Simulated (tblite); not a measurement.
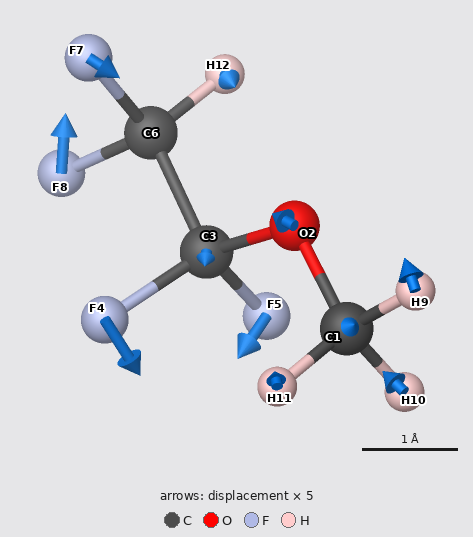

This is a relaxation of C3H4F4O. The starting structure is drawn; blue arrows show the displacements, magnified 5 times. The two geometries are superimposed by the best rigid fit.

The picture is a ball-and-stick view, seen from a free direction.

Level of theory: GFN2-xTB geometry optimisation, gas phase (tblite 0.8.0). 

> Atoms of which element are displaced furthest, and by how much?

Fluorine: up to 0.15 Å, against 0.08 Å for hydrogen.

> Describe the change and its energy.

Over 30 geometry steps the energy falls by 11.3 kcal/mol. The largest move after the best rigid fit is that of F4, 0.15 Å. By element the largest moves are F 0.15 Å, H 0.08 Å, O 0.07 Å, C 0.04 Å. Some distances before and after: C1–O2 1.358 → 1.436 Å, O2–C3 1.397 → 1.332 Å, C6–F7 1.401 → 1.343 Å, C6–F8 1.386 → 1.342 Å. Bond angles that change, for instance: F4–C3–F5 113.1° → 104.0°, O2–C1–H10 116.6° → 110.2°, H9–C1–H10 104.5° → 110.5°.

The GFN2-xTB geometry optimisation behind this (12 atoms in its input) took 0.13 s of wall time on one thread of Arm Neoverse V1, with a peak memory of 0.18 GiB. The host was shared with other jobs, which can slow a run.
